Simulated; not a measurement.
**Magnetic state of 1 ML Co on Re(0001), fcc site, 2 substrate layers from several starts**

Wanted: the moments of 1 ML Co on Re(0001), fcc site, 2 substrate layers and the energy of each order that was tried.

Main program and level: unnamed code; PBE; plane-wave spin-polarised DFT, collinear, PAW, self-consistent single point; PAW set soft_1.

## Step 1: The structure

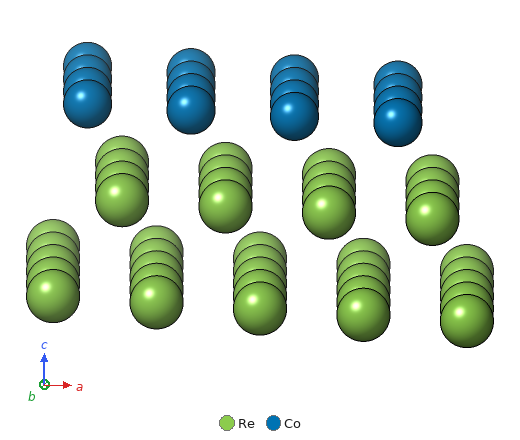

Start, viewed nearly edge on; rhenium green, cobalt blue. 4×4×1 cells are drawn. Some periodic images of atoms are drawn too.

The cell holds 3 atoms: 2 Re and 1 Co. Its edges and angles: a = 2.761 Å, b = 2.761 Å, c = 18.322 Å, α = 90.0°, β = 90.0°, γ = 120.0°. pseudomorphic film on a typed substrate lattice, hard-sphere layer spacings, unrelaxed, 14 A of vacuum. Vacuum lies along c.

## Step 2: Order 1, typed as ferro +

The first start has every moment pointing the same way.

File input.yaml:

```yaml
crystal:
  lattice:
    - [2.7608, 0.0, 0.0]
    - [-1.3804, 2.390923, 0.0]
    - [0.0, 0.0, 18.321546]
  atoms:
    - { symbol: Re, position: [0.0, 0.0, 0.382064] }
    - { symbol: Re, position: [0.666667, 0.333333, 0.503729] }
    - { symbol: Co, position: [0.333333, 0.666667, 0.617936], spin: 2.0 }
magnetization:
  spin_polarized: true
kpoints:
  mp_grid: { grid: [14, 14, 1] }
hamiltonian:
  xc: pbe
  pseudopotentials: { kind: paw, paw: { folder: soft_1 } }
scf:
  occupations: { method: fermi_dirac, width: 0.1 }
  lower_state_search: "off"
checkpoint:
  write: ground.run
  compress: false
  write_wavefunctions: false
  write_every: 100000
output:
  write_density: true
  write_potential: true
  elf: true
  volumetric_format: npy
```

Launch:

```sh
$ dft run input.yaml --threads 4 --pin off --max-ram 8192MiB --backend cpu --events-out ev --progress --plain --runs-dir out
```

Numbers of over 12 decimals in the logs are rounded to 6 here.

The log of the run:

```text
Warning: the atoms were moved onto the symmetric positions of the space group found under crystal.symmetry.tolerance 1.0e-5 (fractional; no operation is sought that the atoms, as they stand in a round, miss by more than twice it, and no atom is moved by as much as it), and the run uses the moved positions. Before a round's move an operation carried an atom to 2.76e-6 Å from where it should land, the largest such dist [...]
Engine: dft, aarch64-unknown-linux-gnu
Pseudopotentials: kind: paw
Pseudopotential: Re, paw, valence charge 15, recommended cutoff 420 eV (normal), soft_1/Re.paw
Pseudopotential: Co, paw, valence charge 17, recommended cutoff 420 eV (normal), soft_1/Co.paw
Functional definition: PBE
  parameter kappa = 0.804
  parameter beta = 0.066725
  exchange = pbe_x(kappa = kappa, mu = beta*pi^2/3)
  correlation = pbe_c(beta = beta)
Crystal: 3 atoms, lattice volume = 120.938 Å³
Basis set: ecut = 420 eV, 2359 PW (Γ)
Bands: 30, of which v1, the nominal top of the filled ones, is band 24 counted from 1 (23 counted from 0)
Symmetry: 6 space group operations
Space group: P3m1 (ITA 156), of the structure as read, at distance tolerance 4.9e-5 Å
Magnetic group: BNS 156.49 (UNI 1279), of the structure as read, at distance tolerance 4.9e-5 Å
k-points: 24 of 196 (time reversal used)
Non-local potential: Re, projectors of the file, l = 0: 3, l = 1: 2, l = 2: 2, l = 3: 1
Non-local potential: Co, projectors of the file, l = 0: 3, l = 1: 2, l = 2: 3, l = 3: 1
PAW form: soft (Blöchl's): semilocal exchange-correlation on the pseudo side does not see the compensation charge
PAW one-centre angular grid: Re, 590 points (default); XC on 64 Gauss nodes
PAW one-centre angular grid: Co, 590 points (default); XC on 64 Gauss nodes
Initial density: superposition of atomic densities (neutral atoms: chi_scale 0, normalization atom)
Starting moments: Σ|m| = 2 μB on 1 of 3 sites
Initial wavefunctions: pseudopotential atomic-orbital guess
Functional: x = pbe(κ = 0.804, μ = 0.219515), c = pbe(β = 0.066725)
SCF iter   1: F=—  HF=-26863.968857 eV  |F-HF|=—  |Δ(HF+E_count)|=         —  Δρ=9.25e-2 (↑2.75e-2 ↓9.25e-2)  dr2=3.97e1  dr2_m=1.46e0  M=1.132 μB ∫|m|=1.208 μB  β_m=0.30  ethr=3.10e-3  ⟨swp⟩=8.0  Hψ=7061  notcnv=0
preconditioner: auto → LDOS  [metal: Δε(μ)=0.019 eV  Ē_g=5.538 eV  σ=0.100 eV  W_gap=0.05  n_scr=12 (ndim 8)  ℏωp=16.2 eV  f_vac=0.554  D(μ)=4.67/eV (n_scr^D=20)]
spin=Collinear: LDOS preconditioning applied to the charge; magnetization (m = ρ↑ − ρ↓) channel mixes plain (no charge-response kernel on spin).
SCF iter   2: F=—  HF=-26863.039653 eV  |F-HF|=—  |Δ(HF+E_count)|=   9.29e-1  Δρ=6.83e-2 (↑2.40e-2 ↓6.83e-2)  dr2=3.06e1  dr2_m=6.31e-1  M=1.145 μB ∫|m|=1.233 μB  β_m=0.30  ethr=3.10e-3  ⟨swp⟩=2.4  Hψ=2618  notcnv=0  defer=5
SCF iter   3: F=—  HF=-26862.504940 eV  |F-HF|=—  |Δ(HF+E_count)|=   5.35e-1  Δρ=3.88e-2 (↑1.94e-2 ↓3.88e-2)  dr2=1.61e1  dr2_m=1.21e-1  M=1.251 μB ∫|m|=1.357 μB  β_m=0.30  ethr=3.10e-3  ⟨swp⟩=3.1  Hψ=2391  notcnv=0  defer=5
SCF iter   4: F=—  HF=-26862.263509 eV  |F-HF|=—  |Δ(HF+E_count)|=   2.41e-1  Δρ=1.31e-2 (↑1.31e-2 ↓7.11e-3)  dr2=2.37e-1  dr2_m=8.25e-2  M=1.593 μB ∫|m|=1.713 μB  β_m=1.00  ethr=3.10e-3  ⟨swp⟩=2.2  Hψ=2095  notcnv=0  defer=2
SCF iter   5: F=—  HF=-26862.280501 eV  |F-HF|=—  |Δ(HF+E_count)|=   1.70e-2  Δρ=9.08e-3 (↑4.96e-3 ↓9.08e-3)  dr2=7.24e-2  dr2_m=4.20e-2  M=1.714 μB ∫|m|=1.890 μB  β_m=1.00  ethr=5.05e-4  ⟨swp⟩=2.0  Hψ=2182  notcnv=0  defer=1
SCF iter   6: F=—  HF=-26862.303345 eV  |F-HF|=—  |Δ(HF+E_count)|=   2.28e-2  Δρ=2.13e-3 (↑1.96e-3 ↓2.13e-3)  dr2=1.84e-3  dr2_m=3.34e-3  M=1.754 μB ∫|m|=1.950 μB  β_m=1.00  ethr=1.54e-4  ⟨swp⟩=2.2  Hψ=2364  notcnv=0  defer=1
SCF iter   7: F=—  HF=-26862.324527 eV  |F-HF|=—  |Δ(HF+E_count)|=   2.12e-2  Δρ=3.31e-3 (↑1.22e-3 ↓3.31e-3)  dr2=1.35e-2  dr2_m=4.87e-3  M=1.795 μB ∫|m|=2.004 μB  β_m=1.00  ethr=3.92e-6  ⟨swp⟩=3.3  Hψ=3084  notcnv=0  defer=1
SCF iter   8: F=—  HF=-26862.338913 eV  |F-HF|=—  |Δ(HF+E_count)|=   1.44e-2  Δρ=1.24e-3 (↑7.33e-4 ↓1.24e-3)  dr2=1.15e-3  dr2_m=9.21e-4  M=1.814 μB ∫|m|=2.030 μB  β_m=1.00  ethr=3.92e-6  ⟨swp⟩=2.1  Hψ=2017  notcnv=0  defer=1
SCF iter   9: F=—  HF=-26862.349410 eV  |F-HF|=—  |Δ(HF+E_count)|=   1.05e-2  Δρ=1.67e-3 (↑5.29e-4 ↓1.67e-3)  dr2=3.94e-3  dr2_m=1.25e-3  M=1.834 μB ∫|m|=2.057 μB  β_m=1.00  ethr=2.45e-6  ⟨swp⟩=2.0  Hψ=2588  notcnv=0  defer=1
SCF iter  10: F=—  HF=-26862.355267 eV  |F-HF|=—  |Δ(HF+E_count)|=   5.86e-3  Δρ=5.84e-4 (↑5.84e-4 ↓2.17e-4)  dr2=1.70e-3  dr2_m=6.71e-5  M=1.839 μB ∫|m|=2.066 μB  β_m=1.00  ethr=2.45e-6  ⟨swp⟩=2.0  Hψ=2042  notcnv=0  defer=1
[...]
Mixer restart at iter 13: flushing history
spin-set hold released at iteration 13 (site moments contracting): the magnetisation degrees of freedom join the quasi-Newton model from the next iteration; the mixer history was flushed
SCF iter  14: F=—  HF=-26862.365778 eV  |F-HF|=—  |Δ(HF+E_count)|=   1.82e-3  Δρ=1.09e-3 (↑1.68e-4 ↓1.09e-3)  dr2=3.74e-3  dr2_m=3.90e-4  M=1.880 μB ∫|m|=2.120 μB  β_m=0.65  ethr=2.45e-6  ⟨swp⟩=1.4  Hψ=1520  notcnv=0
SCF iter  15: F=—  HF=-26862.367432 eV  |F-HF|=—  |Δ(HF+E_count)|=   1.65e-3  Δρ=1.46e-3 (↑3.31e-4 ↓1.46e-3)  dr2=6.10e-3  dr2_m=8.37e-4  M=1.890 μB ∫|m|=2.134 μB  β_m=0.55  ethr=2.45e-6  ⟨swp⟩=2.0  Hψ=2540  notcnv=0
SCF iter  16: F=—  HF=-26862.367556 eV  |F-HF|=—  |Δ(HF+E_count)|=   1.24e-4  Δρ=4.07e-4 (↑4.07e-4 ↓9.47e-5)  dr2=5.48e-4  dr2_m=2.94e-5  M=1.894 μB ∫|m|=2.144 μB  β_m=0.91  ethr=2.45e-6  ⟨swp⟩=2.0  Hψ=1700  notcnv=0
SCF iter  17: F=—  HF=-26862.367899 eV  |F-HF|=—  |Δ(HF+E_count)|=   3.43e-4  Δρ=4.31e-4 (↑8.17e-5 ↓4.31e-4)  dr2=1.98e-4  dr2_m=3.95e-5  M=1.895 μB ∫|m|=2.147 μB  β_m=0.96  ethr=1.17e-6  ⟨swp⟩=2.0  Hψ=2352  notcnv=0
SCF iter  18: F=—  HF=-26862.367919 eV  |F-HF|=—  |Δ(HF+E_count)|=   2.02e-5  Δρ=3.22e-4 (↑2.20e-4 ↓3.22e-4)  dr2=2.26e-4  dr2_m=3.46e-6  M=1.898 μB ∫|m|=2.150 μB  β_m=0.69  ethr=4.21e-7  ⟨swp⟩=2.6  Hψ=2682  notcnv=0
SCF iter  19: F=—  HF=-26862.367899 eV  |F-HF|=—  |Δ(HF+E_count)|=   2.02e-5  Δρ=1.88e-4 (↑1.21e-4 ↓1.88e-4)  dr2=7.51e-5  dr2_m=1.44e-6  M=1.897 μB ∫|m|=2.149 μB  β_m=0.66  ethr=4.21e-7  ⟨swp⟩=1.7  Hψ=1622  notcnv=0
SCF iter  20: F=—  HF=-26862.367896 eV  |F-HF|=—  |Δ(HF+E_count)|=   3.28e-6  Δρ=5.80e-5 (↑3.97e-5 ↓5.80e-5)  dr2=7.54e-6  dr2_m=1.33e-7  M=1.896 μB ∫|m|=2.148 μB  β_m=0.70  ethr=1.60e-7  ⟨swp⟩=1.9  Hψ=1676  notcnv=0
SCF iter  21: F=—  HF=-26862.367895 eV  |F-HF|=—  |Δ(HF+E_count)|=   8.90e-7  Δρ=5.90e-6 (↑3.91e-6 ↓5.90e-6)  dr2=1.16e-7  dr2_m=5.03e-9  M=1.896 μB ∫|m|=2.148 μB  β_m=0.81  ethr=2.13e-10  ⟨swp⟩=4.8  Hψ=6434  notcnv=0
SCF iter  22: F=-26862.367895 eV  HF=-26862.367895 eV  |F-HF|=2.61e-8  |Δ(HF+E_count)|=   1.67e-8  Δρ=2.72e-6 (↑7.45e-7 ↓2.72e-6)  dr2=2.81e-8  dr2_m=1.80e-9  M=1.896 μB ∫|m|=2.148 μB  ethr=2.13e-10  ⟨swp⟩=3.9  Hψ=3456  notcnv=0
SCF 1 converged in 22 iterations: F = -26862.367895 eV  dr2 = 2.81e-8
  greatest PAW one-centre occupation: 1.001 electrons in one spin orbital (limit 2), on the Co atom at site 2 (counted from 0), in its partial waves of l = 1
WARN: The output density's exchange-correlation potential varies sharply where the density is thin. Do not read a vacuum level from v_tot or v_xc, or from such a field of the output density. On a cell that repeats whose density bears no net charge and no dipole along the vacuum's axis use v_es (v_loc + v_h of the components); under efield.dipole_correction with no amplitude use v_es + v_field, which holds any externa [...]
SCF converged after 22 iterations
Magnetization: 1.8961 μB (24.4481 up, 22.5519 down)
Absolute magnetization: 2.1491 μB (∫|ρ↑−ρ↓|, with the PAW one-centre terms)
Spin contamination: 0.1505 ħ² per cell (⟨S²⟩ above its minimum at these occupations)
Per-site moments (μB) at R_I (Å): [(0.128763, 1.130394), (0.075921, 1.085041), (1.724074, 1.085041)]
Free energy (F): -26862.367895 eV
Harris-Foulkes:  -26862.367895 eV  (|F-HF|=2.61e-8)
Internal energy: -26862.249283 eV  (E = F + TS)
E sigma→0 (E₀):  -26862.308589 eV
Entropy (-TS):   -0.118612 eV (-39.537 meV/atom)
Fermi energy:    4.496643 eV
--- Per-component energies (eV) ---
  E_band       = -1207.942863
  E_kinetic    = 1327.799455
  E_local      = -44477.922024  (includes V_loc(G=0)·N_el)
  E_nonlocal   = 598.526763
  E_hartree    = 21447.978546
  E_xc         = -799.453599
  E_vxc        = -690.943727  (∫ρ·V_xc dr)
  E_paw        = -18983.037349  (= ΣΔE_a)
  E_vpaw       = -861.352343  (= ΣTr[D̂ρ^β])
  E_aug_tail   = 0.000089  (compensation charges beyond the density's cutoff)
  E_ewald      = 14023.858836
  E_smearing   = -0.118612  (= −TS)
  E_closure    = -0.000000  (closes the sum)
  Σ components = -26862.367895   (vs F -26862.367895, Δ=0.00e0)
--- Band table (eV; the first three rows and the last of 48) ---
  k-point 0 ↑: bands = [... 20 lower, 2.5104, 3.1840, 3.1840, 3.5684, 3.5684, 3.8101, 5.1021, 5.8177, ... 2 higher]
  k-point 1 ↑: bands = [... 20 lower, 2.6577, 3.0193, 3.2258, 3.3149, 3.6767, 3.9829, 4.8992, 5.7414, ... 2 higher]
  k-point 2 ↑: bands = [... 20 lower, 2.6541, 2.7210, 3.0128, 3.6944, 3.8136, 4.0549, 4.7801, 5.6066, ... 2 higher]
  k-point 23 ↓: bands = [... 20 lower, 3.6026, 3.7784, 4.8236, 5.2330, 5.6164, 6.6432, 6.9820, 9.6461, ... 2 higher]
```

The job ended after 8.4 s (4 threads of Arm Neoverse V2, shared host; peak memory 0.49 GiB).

Site moment by atom:

```csv
atom,site moment (μB)
Re1,0.13
Re2,0.08
Co3,1.72
```

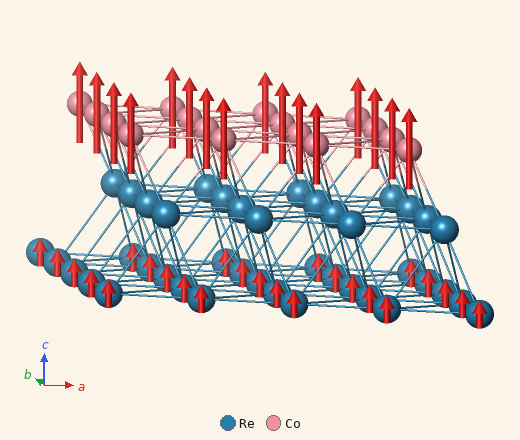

Site moment as arrows, the longest 1.72 μB. Up and down stand for the sign. Arrows give size and sign along the axis of quantisation, drawn up and down the page. Each arrow also spans its atom, so small moments look longer than they are. 4×4×1 cells are drawn. Some periodic images of atoms are drawn too.

The run ends ferromagnetic, with moments up to 1.72 μB.

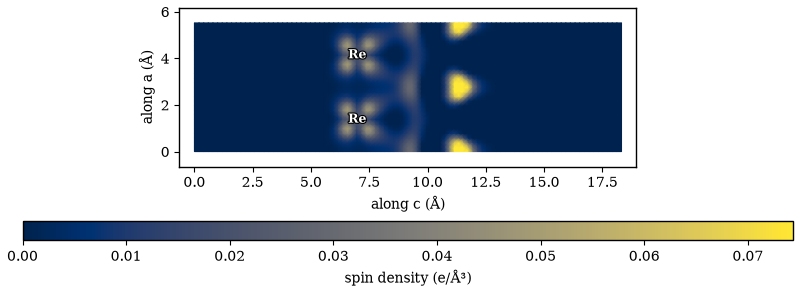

Spin density in the ca plane at fractional y = 0.000, with atoms of Re within 0.2 Å of it. The map starts off the cell's origin, so that atoms lie inside it.

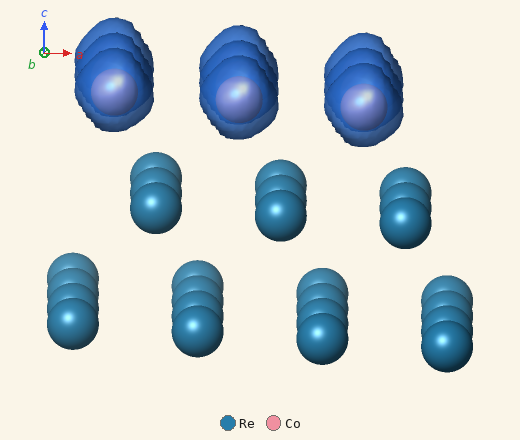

Surface of spin density = 0.18 e/Å³, which holds about 70 % of the integral of its size. 3×3×1 cells are drawn.

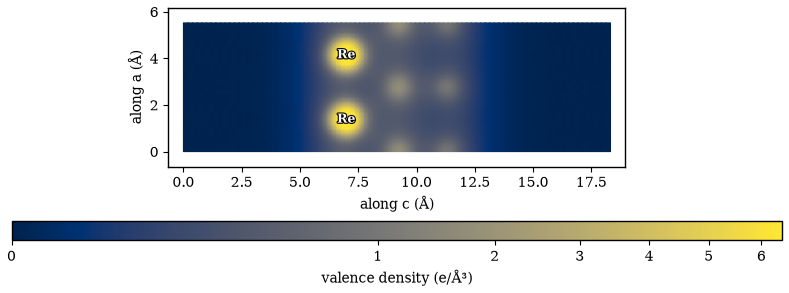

Valence density in the ca plane at fractional y = 0.000, with atoms of Re within 0.2 Å of it. It is the smooth field of the valence electrons, not physical close to the nuclei. The map starts off the cell's origin, so that atoms lie inside it. The colour scale is stretched toward low values.

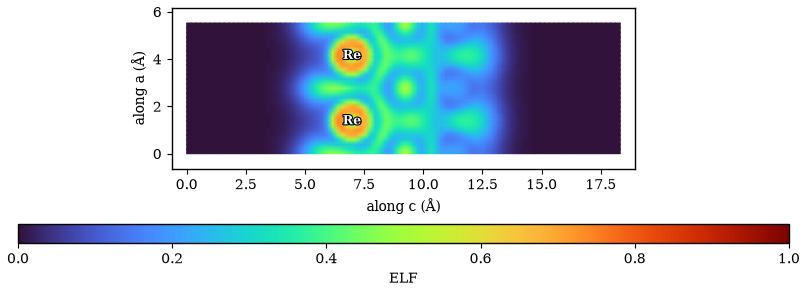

ELF in the ca plane at fractional y = 0.000, with atoms of Re within 0.2 Å of it. It is the smooth field of the valence electrons, not physical close to the nuclei. The map starts off the cell's origin, so that atoms lie inside it.

## Step 3: Order 2, typed as antiferro q=(0,1/2,0) +−

Wavevectors q are in fractions of the reciprocal vectors of the first cell as typed.

Now an order with opposed moments, at the same cutoff and smearing.

The cell is doubled to 6 atoms to hold this order.

input.yaml, the sections that differ from step 2:

```yaml
crystal:
  lattice:
    - [2.7608, 0.0, 0.0]
    - [-2.7608, 4.781846, 0.0]
    - [0.0, 0.0, 18.321546]
  atoms:
    - { symbol: Re, position: [0.0, 0.0, 0.382064] }
    - { symbol: Re, position: [0.0, 0.5, 0.382064] }
    - { symbol: Re, position: [0.666667, 0.1666665, 0.503729] }
    - { symbol: Re, position: [0.666667, 0.6666665, 0.503729] }
    - { symbol: Co, position: [0.333333, 0.3333335, 0.617936], spin: 2.0 }
    - { symbol: Co, position: [0.333333, 0.8333335, 0.617936], spin: -2.0 }
kpoints:
  mp_grid: { grid: [14, 7, 1] }
# magnetization, hamiltonian, scf, checkpoint: as in step 2
# output: removed
```

The log of the run:

```text
[...]
Crystal: 6 atoms, lattice volume = 241.876 Å³
Basis set: ecut = 420 eV, 4719 PW (Γ)
Bands: 59, of which v1, the nominal top of the filled ones, is band 47 counted from 1 (46 counted from 0)
Symmetry: 2 space group operations
[...]
k-points: 32 of 98 (time reversal used)
[...]
Starting moments: Σ|m| = 4 μB on 2 of 6 sites
Starting magnetic order: antiferromagnet; a translation exchanges its spin sublattices: spin-degenerate at every k-point
[...]
SCF iter   1: F=—  HF=-53727.861622 eV  |F-HF|=—  |Δ(HF+E_count)|=         —  Δρ=7.45e-2 (↑7.45e-2 ↓7.45e-2)  dr2=8.95e1  dr2_m=3.85e0  M=0.000 μB ∫|m|=1.889 μB  β_m=0.30  ethr=3.10e-3  ⟨swp⟩=8.5  Hψ=8422  notcnv=0  defer=13
[...]
SCF iter  16: F=—  HF=-53724.562984 eV  |F-HF|=—  |Δ(HF+E_count)|=   4.45e-4  Δρ=9.40e-4 (↑9.40e-4 ↓9.40e-4)  dr2=1.49e-2  dr2_m=7.10e-4  M=0.000 μB ∫|m|=3.461 μB  β_m=0.30  ethr=3.16e-7  ⟨swp⟩=2.0  Hψ=2449  notcnv=0  defer=13
[...]
spin-set hold released at iteration 16 (site moments' squared step at or under half its running peak, from the soft ceiling on): the magnetisation degrees of freedom join the quasi-Newton model from the next iteration; the mixer history was flushed
SCF iter  17: F=—  HF=-53724.564710 eV  |F-HF|=—  |Δ(HF+E_count)|=   1.73e-3  Δρ=1.11e-3 (↑1.11e-3 ↓1.11e-3)  dr2=1.87e-2  dr2_m=1.34e-3  M=0.000 μB ∫|m|=3.478 μB  β_m=0.65  ethr=3.16e-7  ⟨swp⟩=2.0  Hψ=3358  notcnv=0  defer=13
[...]
SCF iter  26: F=-53724.566867 eV  HF=-53724.566867 eV  |F-HF|=7.58e-9  |Δ(HF+E_count)|=   4.86e-9  Δρ=3.03e-6 (↑3.03e-6 ↓3.03e-6)  dr2=2.17e-8  dr2_m=7.84e-9  M=0.000 μB ∫|m|=3.546 μB  ethr=1.06e-10  ⟨swp⟩=1.9  Hψ=4374  notcnv=0
SCF 1 converged in 26 iterations: F = -53724.566867 eV  dr2 = 2.17e-8
[...]
SCF converged after 26 iterations
Magnetization: 0.0000 μB (47.0000 up, 47.0000 down)
Absolute magnetization: 3.5558 μB (∫|ρ↑−ρ↓|, with the PAW one-centre terms)
[...]
Per-site moments (μB) at R_I (Å): [(0.028590, 1.130394), (-0.028590, 1.130394), (-0.00403371, 1.085040), (0.00403371, 1.085040), (1.548879, 1.085040), (-1.548879, 1.085040)]
Free energy (F): -53724.566867 eV
[...]
Internal energy: -53724.250859 eV  (E = F + TS)
E sigma→0 (E₀):  -53724.408863 eV
Entropy (-TS):   -0.316008 eV (-52.668 meV/atom)
Fermi energy:    4.482582 eV
[...]
```

Wall time 18 s (4 threads); peak memory 0.9 GiB.

Site moment by atom:

```csv
atom,site moment (μB)
Re1,0.03
Re2,-0.03
Re3,0.00
Re4,0.00
Co5,1.55
Co6,-1.55
```

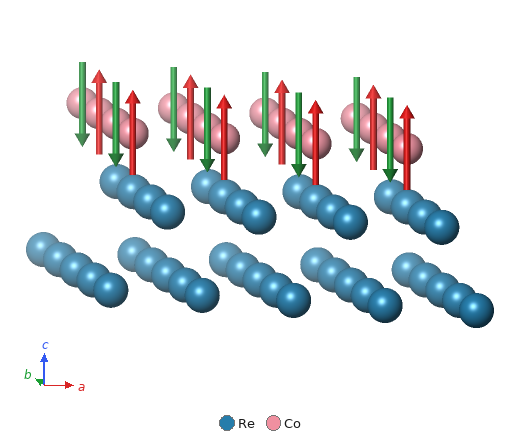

Site moment as arrows, the longest 1.55 μB. Up and down stand for the sign. Arrows give size and sign along the axis of quantisation, drawn up and down the page. The two directions have two colours. 4×2×1 cells are drawn. Some periodic images of atoms are drawn too.

The run ends antiferromagnetic, with moments up to 1.55 μB, 28.2 meV an atom above the first run in free energy.

## Step 4: Energies of the orders

Lowest of the starts tried; no proof of the ground state. Ranking, by row:

```csv
typed order,final state,order kept,energy over the lowest (meV an atom),energy (meV a magnetic atom),largest moment (μB),net moment (μB a cell),atoms
ferro +,ferromagnetic,yes,0,0,1.724,1.896,3
"antiferro q=(0,1/2,0) +-",antiferromagnetic,yes,28.15,84.46,1.549,0,6
```

## Step 5: Summary of results

| Quantity | Value |
| --- | --- |
| lowest state found | ferromagnetic (typed ferro +) |
| largest site moment in that state | 1.72 μB |
| net moment a cell in that state | 1.9 μB |
| next state | antiferromagnetic, 84.5 meV a magnetic atom higher |

In words: Of the runs that finished, the ferromagnetic state from the start «ferro +» lies lowest, with moments up to 1.72 μB, 84 meV a magnetic atom below the next, an antiferromagnetic state. These are free energies at a smearing of 0.1 eV.

What this leaves open: Only free energies at a smearing of 0.1 eV are compared; with states at the Fermi level the differences shift at zero width. Only the starts of this study were tried, which is no proof of the ground state: further patterns and wavevectors are not in the ranking. The program's own search for lower states was off in the run that this rests on.

[Logs and program files are shortened in this print: banners, set-up blocks, solver, clock and traceback lines can be left out without a mark of their own.]

[Logs are printed without paths, hosts, clocks, repeated set-up lines and the standing remarks that a program may print on its own settings, such as how far it seeks lower states.]

[Hosts, paths, dates, database ids (printed as entryN), source tags and the programs' standing remarks are cut or masked in the printed files.]

[Where a cell is said to come from a database of computed structures, the database is the Materials Project.]
